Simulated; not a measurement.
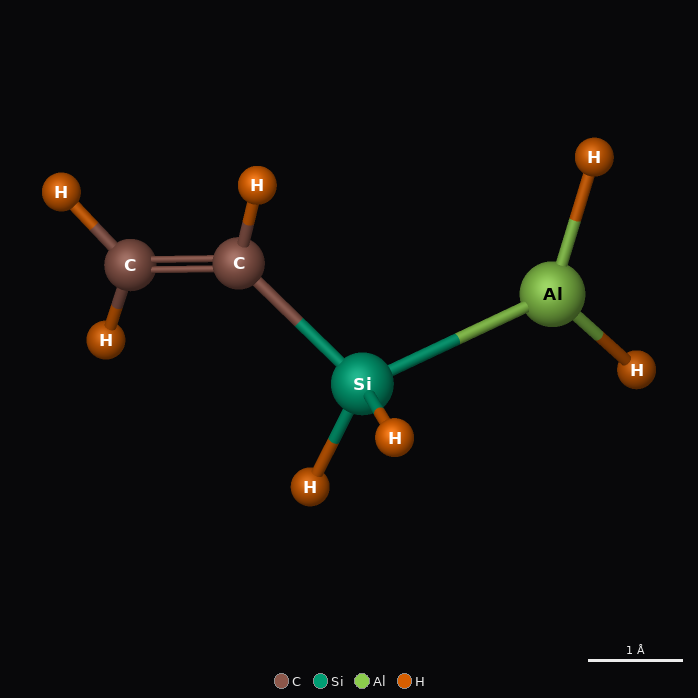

The structure as it stands in the input.

Input:

```yaml
crystal:
  periodic: [false, false, false]
  atoms:
    - {symbol: C, position_ang: [-1.126955, 1.842551, 0.409248]}
    - {symbol: C, position_ang: [-0.042022, 1.088988, 0.569857]}
    - {symbol: Si, position_ang: [-0.062053, -0.777869, 0.563558]}
    - {symbol: Al, position_ang: [1.210031, -1.682104, -1.339436]}
    - {symbol: H, position_ang: [-2.115363, 1.405476, 0.296860]}
    - {symbol: H, position_ang: [-1.078218, 2.927867, 0.388085]}
    - {symbol: H, position_ang: [0.918497, 1.592276, 0.675779]}
    - {symbol: H, position_ang: [-1.485661, -1.225003, 0.559103]}
    - {symbol: H, position_ang: [0.558576, -1.284162, 1.827678]}
    - {symbol: H, position_ang: [2.536808, -0.948270, -1.821706]}
    - {symbol: H, position_ang: [0.751760, -2.996849, -2.108326]}
basis:
  gaussian: {orbitals: def2-SVP}
hamiltonian: {xc: {name: BLYP}}
md: {timestep: 1 fs, n_steps: 20, ensemble: nvt_langevin, temperature: 1500, initial_velocities: maxwell_boltzmann, friction: 0.01, seed: 761}
```

Command:

```sh
dft run in.yaml --threads 2 --pin off --events-out ev --progress --plain --max-ram 4352MiB
```

What the program printed (its end):

```
mean field -16652.26062471 eV, -611.9592906505 hartree, gradient 1.7e-5 eV, S^2 0.000000; 1 other end points of the search recorded, 0 dependent functions left out
the calculation of the forces begins
reference -16652.26101057 eV, -611.9593048307 hartree; 23, 23 occupied and 76, 76 virtual orbitals, 1111 factors
md step    20: t =    20.00 fs  T =   837.5 K  F+E_penalty+E_count = -16652.26062471 eV  E_kin = 1.190760 eV  (27 SCF iters)
Total energy: -16652.26101057 eV, -611.9593048307 hartree
Atom 0 at    -1.058556     1.783253     0.214406 Å, force    -5.360829    -0.378629    -1.158347 eV/Å
Atom 1 at    -0.067488     1.085940     0.721576 Å, force     1.123867     0.077448     0.611225 eV/Å
Atom 2 at    -0.098945    -0.783353     0.525502 Å, force    -1.647606     2.289994    -3.107618 eV/Å
Atom 3 at     1.205620    -1.656353    -1.235125 Å, force     0.249110    -0.829791    -1.282650 eV/Å
Atom 4 at    -1.986076     1.078868     0.028685 Å, force     0.980023     1.576563    -0.493947 eV/Å
Atom 5 at    -1.325038     2.891134     0.087044 Å, force     0.980092    -1.117262     0.383366 eV/Å
Atom 6 at     0.643168     1.803114     1.079478 Å, force     1.931078    -0.131996     0.618975 eV/Å
Atom 7 at    -1.497279    -1.178607     0.041126 Å, force     0.173345     0.319007     0.337152 eV/Å
Atom 8 at     0.194380    -1.638879     1.497234 Å, force     0.949884    -2.408388     3.676095 eV/Å
Atom 9 at     2.710950    -1.311864    -1.446324 Å, force     0.618227     0.214932    -0.045580 eV/Å
Atom 10 at     0.674842    -2.784756    -2.327102 Å, force     0.002808     0.388122     0.461328 eV/Å
Dipole moment:    -0.055260     0.219925     0.183816 e Å
```

Self-consistency was reached.

Time and hardware: the run behind this (11 atoms in its input) took 36 s of wall time on 2 threads of Arm Neoverse V1. The host was shared, and the program was a development build.
